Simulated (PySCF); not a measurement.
# C₂H₄N₂O₂Si: NMR shifts at several levels of theory

How much do the NMR shifts of C₂H₄N₂O₂Si (`O[SiH2]c1ncon1`) depend on the level of theory, and what does each level cost?

The runs use PySCF 2.14.0, with density-fitted response routines of our own; the level of theory stands in each step. All values are computed, except where a source is named. Atoms are numbered from 0 throughout.

### 1 Starting geometry

11 atoms, charge 0, multiplicity 1; geometry from: GFN2-xTB. The atoms were then displaced at random by about 0.01 Å, so the start is not that level's minimum.

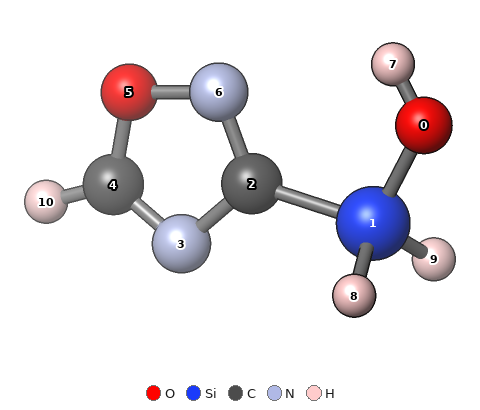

As it starts; oxygen red, silicon blue, carbon dark grey, nitrogen light blue, hydrogen pink, atoms numbered.

### 2 Optimising the geometry at PBE0-D3(BJ)/def2-SVP

Job settings and geometry (Å):

```
{"job": {"xc": "PBE0", "basis": "def2-SVP", "d3": "d3bj", "grid": 1, "shake": 0.01, "kind": "geom"}, "charge": 0, "multiplicity": 1}
O     -2.298290    -0.547310     1.309400
Si    -1.637220     0.377500     0.147750
C      0.202400     0.042520     0.179500
N      1.184100     0.634450    -0.634220
C      2.257030     0.091690    -0.255180
O      2.104500    -0.769170     0.744030
N      0.778980    -0.798930     1.017470
H     -1.785350    -1.103440     1.846970
H     -1.851890     1.797970     0.473410
H     -2.148740    -0.033500    -1.142290
H      3.232590     0.282390    -0.622670
```

Launch:

```console
$ OMP_NUM_THREADS=1 python probes_run.py task.json out
```

The driver reads the jobs from task.json and runs them one after another.

Log:

```text
step   0  E = -627.21476339  max force = 0.045685
step   1  E = -627.22163747  max force = 0.007406
step   2  E = -627.22210588  max force = 0.002911
step   3  E = -627.22215234  max force = 0.003988
step   4  E = -627.22224769  max force = 0.001807
step   5  E = -627.22225332  max force = 0.001403
step   6  E = -627.22225990  max force = 0.000494
step   7  E = -627.22226061  max force = 0.000614
step   8  E = -627.22226211  max force = 0.000301
optimisation converged
```

Wall time 60 s (1 thread of Arm Neoverse V1, shared host); peak memory 0.49 GiB.

Step by step:

| step | energy from step 0 (eV) | largest force component (eV/Å) |
| --- | --- | --- |
| 0 | 0.0000 | 2.3492 |
| 1 | -0.1871 | 0.3808 |
| 2 | -0.1998 | 0.1497 |
| 3 | -0.2011 | 0.2051 |
| 4 | -0.2037 | 0.0929 |
| 5 | -0.2038 | 0.0721 |
| 6 | -0.2040 | 0.0254 |
| 7 | -0.2040 | 0.0316 |
| 8 | -0.2041 | 0.0155 |

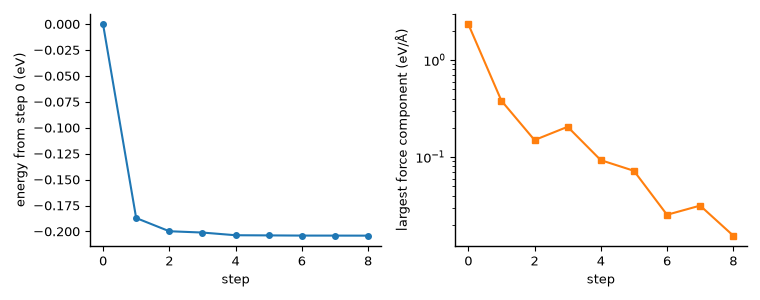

Energy and force, step by step.

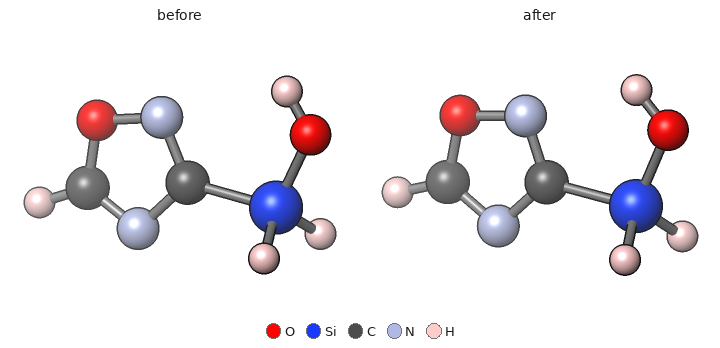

Before and after, at one scale.

Close pairs (by a distance rule), those that changed most:

```csv
bond,before (Å),after (Å),change (Å)
Si1–H9,1.447,1.488,+0.041
O0–H7,0.928,0.966,+0.038
O0–Si1,1.625,1.658,+0.033
N3–C4,1.261,1.291,+0.031
C4–H10,1.060,1.090,+0.030
C2–N3,1.406,1.377,-0.029
Si1–C2,1.870,1.891,+0.020
O5–N6,1.354,1.369,+0.016
```

The end geometry stands in the next job.

```
                         at the end point                value
  point group (found at 0.08 Å tolerance)                   Cs
rotational constants (GHz, main isotopes)  6.224, 1.472, 1.208
                        dipole moment (D)                 2.13
```

### 3 NMR shieldings: PBE0/6-31G*

Job settings and geometry (Å):

```
{"job": {"kind": "nmr", "xc": "PBE0", "basis": "6-31G*", "pop": true}, "charge": 0, "multiplicity": 1}
O     -1.893755    -0.718537     1.275678
Si    -1.281985     0.245776     0.073053
C      0.579481    -0.084674     0.074885
N      1.550870     0.456141    -0.737782
C      2.620256    -0.114916    -0.293034
O      2.402841    -0.953968     0.713080
N      1.054593    -0.931104     0.952076
H     -1.219190    -1.232142     1.737899
H     -1.515543     1.690407     0.344485
H     -1.839267    -0.112114    -1.259351
H      3.649915     0.002556    -0.630742
```

Level: GIAO PBE0/6-31G* NMR shielding, non-relativistic, gas phase.

Log:

```text
coarse grid: 10576 points
cycle   1  E = -627.4830995457  dE =  1.282e+00  |g| = 7.787e-01  |ddm| = 3.546e+00
cycle   2  E = -627.3165798594  dE =  1.665e-01  |g| = 1.207e+00  |ddm| = 1.527e+00
cycle   3  E = -627.6012864233  dE = -2.847e-01  |g| = 7.642e-02  |ddm| = 1.036e+00
cycle   4  E = -627.6017674535  dE = -4.810e-04  |g| = 5.954e-02  |ddm| = 1.064e-01
cycle   5  E = -627.6025365317  dE = -7.691e-04  |g| = 1.690e-02  |ddm| = 5.793e-02
cycle   6  E = -627.6025885796  dE = -5.205e-05  |g| = 6.708e-03  |ddm| = 1.515e-02
cycle   7  E = -627.6025978219  dE = -9.242e-06  |g| = 6.532e-04  |ddm| = 5.243e-03
final grid: 100232 points
cycle   8  E = -627.5345102087  dE = -1.201e-05  |g| = 9.629e-03  |ddm| = 1.716e-02
cycle   9  E = -627.5344711857  dE =  3.902e-05  |g| = 1.722e-02  |ddm| = 1.828e-02
cycle  10  E = -627.5345281303  dE = -5.694e-05  |g| = 1.887e-03  |ddm| = 1.204e-02
cycle  11  E = -627.5345289194  dE = -7.890e-07  |g| = 4.404e-04  |ddm| = 1.777e-03
cycle  12  E = -627.5345289591  dE = -3.968e-08  |g| = 1.495e-04  |ddm| = 4.501e-04
cycle  13  E = -627.5345289633  dE = -4.260e-09  |g| = 5.960e-05  |ddm| = 1.520e-04
cycle  14  E = -627.5345289641  dE = -8.026e-10  |g| = 1.347e-05  |ddm| = 6.045e-05
converged SCF energy = -627.5345289641

GIAO shielding tensors (ppm)
atom      isotropic    diamagn.    paramagn.     s11        s22        s33       span
  0 O      331.532     390.653     -59.121    307.915    312.617    374.062     66.148
  1 Si     424.999     881.230    -456.231    369.004    410.181    495.813    126.809
  2 C       33.712     252.973    -219.261    -47.807     23.384    125.560    173.368
  3 N       12.044     324.805    -312.760   -155.064    -40.023    231.220    386.284
  4 C       37.878     256.888    -219.010    -38.733     42.285    110.083    148.816
  5 O      -55.896     398.478    -454.374   -172.647   -137.383    142.342    314.988
  6 N      -97.225     321.913    -419.138   -292.345    -94.171     94.840    387.186
  7 H       30.056      28.995       1.062     19.847     27.249     43.073     23.226
  8 H       26.212      29.122      -2.910     22.721     24.837     31.077      8.356
  9 H       26.209      29.221      -3.011     22.716     24.829     31.083      8.367
 10 H       23.565      26.907      -3.342     21.480     23.820     25.395      3.916
```

Wall time 11 s (1 thread of Arm Neoverse V1, shared host); peak memory 0.58 GiB.

Shifts follow as δ = σ(reference) − σ, with reference shieldings (ppm) from runs at the same level and on the same kind of geometry: 1H TMS 31.96, 13C TMS 194.1, 29Si TMS 418.1, 15N NH3 259.4, 17O H2O 324.2. The references are single molecules in the gas phase, so shifts against H2O, NH3, PH3, H3PO4 or CFCl3 are not on the usual liquid scales and can be off by tens of ppm. Atoms listed in one row are averaged.

```csv
atoms,environment,σ (ppm),δ (ppm)
C2,substituted aromatic carbon next to a ring nitrogen,33.7,160.4
C4,aromatic CH between two ring heteroatoms,37.9,156.3
H10,hydrogen on an aromatic CH between two ring heteroatoms,23.57,8.40
"H8, H9","hydrogen on a silicon bonded to C, O",26.21,5.75
H7,hydrogen on an oxygen bonded to Si,30.06,1.91
O5,aromatic ring oxygen,-55.9,380.1
O0,"oxygen bonded to Si, H",331.5,-7.4
Si1,"silicon bonded to C, O, 2 H",425.0,-6.9
N6,pyridine-type nitrogen of an azole,-97.2,356.6
N3,pyridine-type nitrogen of an azole,12.0,247.3
```

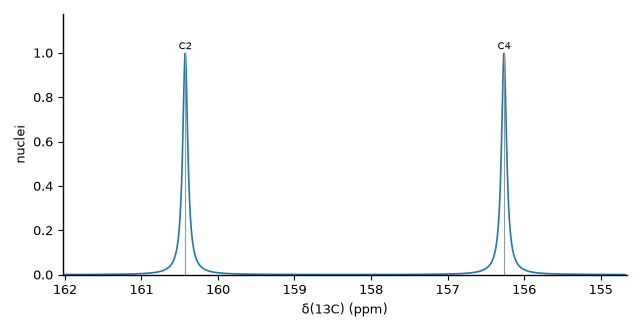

13C lines at the computed shifts, without couplings. Lines are broadened to a width of 0.08 ppm (Lorentzian).

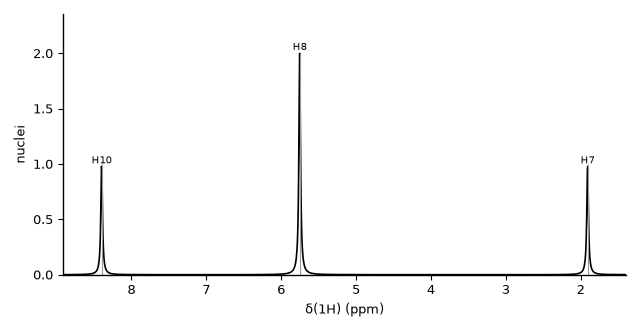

1H lines at the computed shifts, without couplings. Lines are broadened to a width of 0.03 ppm (Lorentzian).

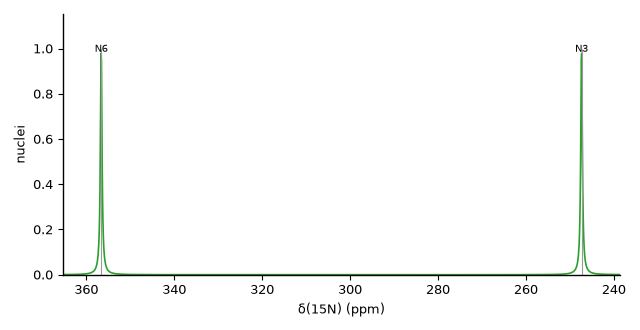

15N lines at the computed shifts, without couplings. Lines are broadened to a width of 0.44 ppm (Lorentzian).

The run also stored atomic charges by several schemes (e):

```csv
atoms,Mulliken,IAO,Hirshfeld,ESP fit
O0,-0.74,-0.78,-0.31,-0.55
Si1,0.70,1.01,0.40,0.45
C2,0.11,-0.09,-0.01,0.41
N3,-0.41,-0.32,-0.19,-0.65
C4,0.26,0.18,0.11,0.53
O5,-0.31,-0.15,-0.02,-0.19
N6,-0.14,-0.15,-0.11,-0.28
```

IAO charges:

| atom | value (e) |
| --- | --- |
| O0 | -0.78 |
| Si1 | 1.01 |
| C2 | -0.09 |
| N3 | -0.32 |
| C4 | 0.18 |
| O5 | -0.15 |
| N6 | -0.15 |
| H7 | 0.37 |
| H8 | -0.13 |
| H9 | -0.13 |
| H10 | 0.19 |

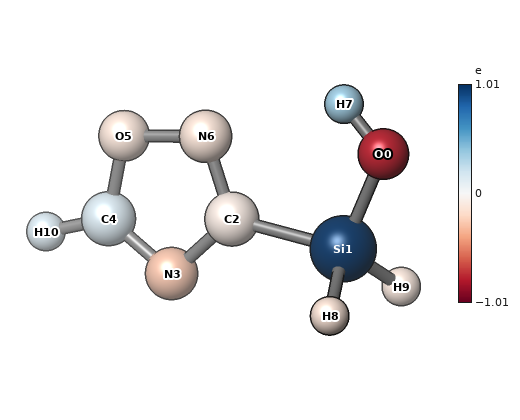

IAO charges, as colours on the atoms.

Mayer bond orders: O0–Si1 1.06, Si1–C2 0.86, C2–N3 1.19, N3–C4 1.63, C4–O5 1.10, O5–N6 1.00, N6–C2 1.57.

Ring of atoms C2, N3, C4, O5, N6: NICS(0) -11.9, NICS(1) -11.8, NICS(1)zz -30.5 ppm (means of both faces).

### 4 NMR shieldings: PBE0/6-311+G(2d,p)

Same as in step 3 but for these lines:

```diff
@@ -1,2 +1,2 @@
-{"job": {"kind": "nmr", "xc": "PBE0", "basis": "6-31G*", "pop": true}, "charge": 0, "multiplicity": 1}
+{"job": {"kind": "nmr", "xc": "PBE0", "basis": "6-311+G(2d,p)", "pop": true}, "charge": 0, "multiplicity": 1}
 O     -1.893755    -0.718537     1.275678
```

Method: GIAO PBE0/6-311+G(2d,p) NMR shielding, non-relativistic, gas phase.

Log:

```text
coarse grid: 10576 points
cycle   1  E = -627.5532444399  dE =  1.264e+00  |g| = 8.193e-01  |ddm| = 3.110e+00
cycle   2  E = -627.3515807018  dE =  2.017e-01  |g| = 1.317e+00  |ddm| = 1.470e+00
cycle   3  E = -627.6721580727  dE = -3.206e-01  |g| = 9.735e-02  |ddm| = 9.756e-01
cycle   4  E = -627.6731785564  dE = -1.020e-03  |g| = 6.094e-02  |ddm| = 1.121e-01
cycle   5  E = -627.6738776892  dE = -6.991e-04  |g| = 2.325e-02  |ddm| = 5.449e-02
cycle   6  E = -627.6739757604  dE = -9.807e-05  |g| = 8.585e-03  |ddm| = 1.972e-02
cycle   7  E = -627.6739894781  dE = -1.372e-05  |g| = 1.191e-03  |ddm| = 5.908e-03
cycle   8  E = -627.6739897392  dE = -2.611e-07  |g| = 5.824e-04  |ddm| = 1.259e-03
final grid: 100232 points
cycle   9  E = -627.6788998251  dE = -3.818e-05  |g| = 1.023e-02  |ddm| = 4.938e-02
cycle  10  E = -627.6788547124  dE =  4.511e-05  |g| = 1.862e-02  |ddm| = 1.622e-02
cycle  11  E = -627.6789161722  dE = -6.146e-05  |g| = 2.148e-03  |ddm| = 1.166e-02
cycle  12  E = -627.6789171119  dE = -9.397e-07  |g| = 6.431e-04  |ddm| = 1.815e-03
cycle  13  E = -627.6789171835  dE = -7.165e-08  |g| = 2.246e-04  |ddm| = 5.046e-04
cycle  14  E = -627.6789171940  dE = -1.052e-08  |g| = 6.064e-05  |ddm| = 1.853e-04
cycle  15  E = -627.6789171948  dE = -7.583e-10  |g| = 2.009e-05  |ddm| = 5.859e-05
converged SCF energy = -627.6789171948

GIAO shielding tensors (ppm)
atom      isotropic    diamagn.    paramagn.     s11        s22        s33       span
  0 O      322.749     382.214     -59.465    306.160    307.640    354.448     48.288
  1 Si     374.798     877.957    -503.159    311.621    366.250    446.523    134.901
  2 C       15.318     246.566    -231.248    -75.323      6.593    114.685    190.008
  3 N      -13.128     315.590    -328.718   -182.992    -70.420    214.027    397.019
  4 C       19.392     260.936    -241.544    -64.830     24.862     98.143    162.973
  5 O      -91.128     371.869    -462.997   -218.197   -171.562    116.377    334.574
  6 N     -131.298     323.925    -455.223   -336.968   -127.799     70.871    407.839
  7 H       29.646      30.822      -1.176     19.522     26.610     42.805     23.283
  8 H       25.828      29.224      -3.396     22.628     24.462     30.395      7.767
  9 H       25.831      29.301      -3.470     22.622     24.464     30.406      7.784
 10 H       22.783      29.096      -6.312     20.310     23.128     24.912      4.602
```

Run time: 34 s. Hardware: 1 thread of Arm Neoverse V1, shared host; peak memory 0.92 GiB.

Key values: δ C2 171.1, C4 167.0, O5 417.7, O0 3.8, H10 8.73, H8 5.68 ppm (means over like atoms).

### 5 Nuclear shieldings: PBE0/def2-SVP

Same as in step 4 but for these lines:

```diff
@@ -1,2 +1,2 @@
-{"job": {"kind": "nmr", "xc": "PBE0", "basis": "6-311+G(2d,p)", "pop": true}, "charge": 0, "multiplicity": 1}
+{"job": {"kind": "nmr", "xc": "PBE0", "basis": "def2-SVP", "pop": true}, "charge": 0, "multiplicity": 1}
 O     -1.893755    -0.718537     1.275678
```

Method: GIAO PBE0/def2-SVP NMR shielding, non-relativistic, gas phase.

Log:

```text
coarse grid: 10576 points
cycle   1  E = -627.0061682752  dE =  1.231e+00  |g| = 7.880e-01  |ddm| = 3.739e+00
cycle   2  E = -626.8355192739  dE =  1.706e-01  |g| = 1.218e+00  |ddm| = 1.661e+00
cycle   3  E = -627.1256098280  dE = -2.901e-01  |g| = 8.141e-02  |ddm| = 1.141e+00
cycle   4  E = -627.1263019957  dE = -6.922e-04  |g| = 5.613e-02  |ddm| = 1.089e-01
cycle   5  E = -627.1269618436  dE = -6.598e-04  |g| = 1.842e-02  |ddm| = 5.806e-02
cycle   6  E = -627.1270262723  dE = -6.443e-05  |g| = 6.902e-03  |ddm| = 1.687e-02
cycle   7  E = -627.1270359830  dE = -9.711e-06  |g| = 8.020e-04  |ddm| = 5.620e-03
final grid: 100232 points
cycle   8  E = -627.2139157715  dE = -8.749e-06  |g| = 1.050e-02  |ddm| = 2.011e-02
cycle   9  E = -627.2138678487  dE =  4.792e-05  |g| = 1.895e-02  |ddm| = 2.046e-02
cycle  10  E = -627.2139365136  dE = -6.866e-05  |g| = 1.902e-03  |ddm| = 1.354e-02
cycle  11  E = -627.2139373059  dE = -7.923e-07  |g| = 3.929e-04  |ddm| = 1.789e-03
cycle  12  E = -627.2139373367  dE = -3.087e-08  |g| = 1.428e-04  |ddm| = 4.199e-04
cycle  13  E = -627.2139373406  dE = -3.885e-09  |g| = 5.899e-05  |ddm| = 1.587e-04
cycle  14  E = -627.2139373414  dE = -7.938e-10  |g| = 1.056e-05  |ddm| = 5.887e-05
converged SCF energy = -627.2139373414

GIAO shielding tensors (ppm)
atom      isotropic    diamagn.    paramagn.     s11        s22        s33       span
  0 O      339.267     386.436     -47.169    320.477    323.375    373.949     53.472
  1 Si     442.748     881.672    -438.924    386.947    432.634    508.663    121.716
  2 C       27.974     261.152    -233.178    -54.192     14.798    123.316    177.508
  3 N        3.306     323.813    -320.507   -172.727    -52.558    235.203    407.929
  4 C       33.936     258.521    -224.585    -44.138     36.387    109.557    153.695
  5 O      -62.908     399.656    -462.564   -186.923   -148.036    146.237    333.160
  6 N     -108.994     322.178    -431.172   -312.949   -105.614     91.582    404.531
  7 H       29.382      32.104      -2.722     18.662     26.458     43.027     24.364
  8 H       25.900      29.120      -3.220     22.562     24.464     30.672      8.110
  9 H       25.900      29.220      -3.320     22.558     24.461     30.682      8.124
 10 H       23.190      28.641      -5.451     20.881     23.580     25.109      4.228
```

It took 14 s on 1 thread of Arm Neoverse V1, shared host; peak memory 0.61 GiB.

In short: δ C2 165.7, C4 159.8, O5 406.0, O0 3.8, H10 8.15, H8 5.44 ppm (means over like atoms).

### 6 NMR shieldings: PBE0/def2-TZVP

Same as in step 5 but for these lines:

```diff
@@ -1,2 +1,2 @@
-{"job": {"kind": "nmr", "xc": "PBE0", "basis": "def2-SVP", "pop": true}, "charge": 0, "multiplicity": 1}
+{"job": {"kind": "nmr", "xc": "PBE0", "basis": "def2-TZVP", "pop": true}, "charge": 0, "multiplicity": 1}
 O     -1.893755    -0.718537     1.275678
```

Method: GIAO PBE0/def2-TZVP NMR shielding, non-relativistic, gas phase.

Log:

```text
coarse grid: 10576 points
cycle   1  E = -627.6012915792  dE =  1.253e+00  |g| = 8.188e-01  |ddm| = 2.795e+00
cycle   2  E = -627.4061583740  dE =  1.951e-01  |g| = 1.310e+00  |ddm| = 1.235e+00
cycle   3  E = -627.7203487328  dE = -3.142e-01  |g| = 9.089e-02  |ddm| = 8.761e-01
cycle   4  E = -627.7211745006  dE = -8.258e-04  |g| = 6.085e-02  |ddm| = 8.180e-02
cycle   5  E = -627.7218840906  dE = -7.096e-04  |g| = 2.262e-02  |ddm| = 4.314e-02
cycle   6  E = -627.7219768001  dE = -9.271e-05  |g| = 8.133e-03  |ddm| = 1.439e-02
cycle   7  E = -627.7219890077  dE = -1.221e-05  |g| = 1.152e-03  |ddm| = 4.451e-03
cycle   8  E = -627.7219892452  dE = -2.374e-07  |g| = 6.148e-04  |ddm| = 1.050e-03
final grid: 100232 points
cycle   9  E = -627.7129683419  dE = -3.746e-05  |g| = 9.761e-03  |ddm| = 4.128e-02
cycle  10  E = -627.7129271697  dE =  4.117e-05  |g| = 1.786e-02  |ddm| = 1.338e-02
cycle  11  E = -627.7129838108  dE = -5.664e-05  |g| = 2.086e-03  |ddm| = 9.065e-03
cycle  12  E = -627.7129847010  dE = -8.902e-07  |g| = 5.851e-04  |ddm| = 1.411e-03
cycle  13  E = -627.7129847602  dE = -5.913e-08  |g| = 2.145e-04  |ddm| = 3.969e-04
cycle  14  E = -627.7129847695  dE = -9.298e-09  |g| = 6.260e-05  |ddm| = 1.581e-04
cycle  15  E = -627.7129847703  dE = -7.886e-10  |g| = 2.216e-05  |ddm| = 5.000e-05
converged SCF energy = -627.7129847703

GIAO shielding tensors (ppm)
atom      isotropic    diamagn.    paramagn.     s11        s22        s33       span
  0 O      322.330     385.838     -63.507    303.991    311.287    351.713     47.722
  1 Si     362.334     875.185    -512.851    299.595    353.577    433.829    134.234
  2 C       13.732     250.743    -237.011    -78.530      4.557    115.168    193.698
  3 N      -16.498     321.764    -338.262   -191.200    -74.326    216.032    407.232
  4 C       17.823     261.834    -244.011    -67.593     22.880     98.183    165.776
  5 O      -95.486     385.926    -481.412   -223.798   -178.868    116.208    340.006
  6 N     -135.936     323.082    -459.018   -347.961   -131.046     71.198    419.158
  7 H       29.505      30.631      -1.127     19.377     26.375     42.762     23.385
  8 H       25.817      28.912      -3.095     22.684     24.459     30.307      7.623
  9 H       25.817      29.002      -3.185     22.677     24.457     30.318      7.640
 10 H       22.789      28.735      -5.946     20.460     22.988     24.920      4.460
```

It took 44 s on 1 thread of Arm Neoverse V1, shared host; peak memory 1.1 GiB.

Key values: δ C2 172.9, C4 168.8, O5 428.1, O0 10.2, H10 8.69, H8 5.66 ppm (means over like atoms).

### 7 Shielding tensors: PBE0/cc-pVDZ

Same as in step 6 but for these lines:

```diff
@@ -1,2 +1,2 @@
-{"job": {"kind": "nmr", "xc": "PBE0", "basis": "def2-TZVP", "pop": true}, "charge": 0, "multiplicity": 1}
+{"job": {"kind": "nmr", "xc": "PBE0", "basis": "cc-pVDZ", "pop": true}, "charge": 0, "multiplicity": 1}
 O     -1.893755    -0.718537     1.275678
```

Method: GIAO PBE0/cc-pVDZ NMR shielding, non-relativistic, gas phase.

Log:

```text
coarse grid: 10576 points
cycle   1  E = -627.4465390942  dE =  1.314e+00  |g| = 7.890e-01  |ddm| = 6.400e+00
cycle   2  E = -627.2688710314  dE =  1.777e-01  |g| = 1.235e+00  |ddm| = 2.526e+00
cycle   3  E = -627.5660022706  dE = -2.971e-01  |g| = 8.257e-02  |ddm| = 1.584e+00
cycle   4  E = -627.5665673696  dE = -5.651e-04  |g| = 6.400e-02  |ddm| = 1.703e-01
cycle   5  E = -627.5674525798  dE = -8.852e-04  |g| = 1.752e-02  |ddm| = 9.259e-02
cycle   6  E = -627.5675071882  dE = -5.461e-05  |g| = 7.368e-03  |ddm| = 2.510e-02
cycle   7  E = -627.5675180888  dE = -1.090e-05  |g| = 7.063e-04  |ddm| = 9.733e-03
cycle   8  E = -627.5675181784  dE = -8.960e-08  |g| = 4.633e-04  |ddm| = 1.487e-03
final grid: 100232 points
cycle   9  E = -627.5807257350  dE = -1.381e-05  |g| = 8.898e-03  |ddm| = 4.293e-02
cycle  10  E = -627.5806896258  dE =  3.611e-05  |g| = 1.632e-02  |ddm| = 2.885e-02
cycle  11  E = -627.5807407813  dE = -5.116e-05  |g| = 1.850e-03  |ddm| = 1.833e-02
cycle  12  E = -627.5807415395  dE = -7.582e-07  |g| = 4.096e-04  |ddm| = 2.779e-03
cycle  13  E = -627.5807415732  dE = -3.364e-08  |g| = 1.367e-04  |ddm| = 6.854e-04
cycle  14  E = -627.5807415766  dE = -3.453e-09  |g| = 5.692e-05  |ddm| = 2.236e-04
cycle  15  E = -627.5807415773  dE = -7.408e-10  |g| = 1.510e-05  |ddm| = 9.570e-05
converged SCF energy = -627.5807415773

GIAO shielding tensors (ppm)
atom      isotropic    diamagn.    paramagn.     s11        s22        s33       span
  0 O      342.099     385.367     -43.269    317.047    327.135    382.114     65.067
  1 Si     448.235     883.743    -435.508    393.774    434.690    516.241    122.467
  2 C       30.483     255.145    -224.663    -53.744     20.669    124.522    178.266
  3 N        5.595     326.789    -321.194   -163.984    -47.480    228.250    392.234
  4 C       35.977     259.275    -223.298    -43.928     39.561    112.299    156.227
  5 O      -66.351     398.508    -464.859   -182.703   -153.665    137.315    320.018
  6 N     -107.502     327.843    -435.346   -305.804   -105.391     88.688    394.492
  7 H       29.605      32.032      -2.427     18.921     26.532     43.362     24.441
  8 H       25.916      29.578      -3.662     22.460     24.411     30.878      8.418
  9 H       25.917      29.693      -3.775     22.455     24.410     30.887      8.432
 10 H       22.858      28.575      -5.717     20.689     23.078     24.808      4.119
```

Run time: 13 s. Hardware: 1 thread of Arm Neoverse V1, shared host; peak memory 0.66 GiB.

In short: δ C2 166.3, C4 160.8, O5 409.7, O0 1.2, H10 8.43, H8 5.37 ppm (means over like atoms).

[end of part 1 of 2]
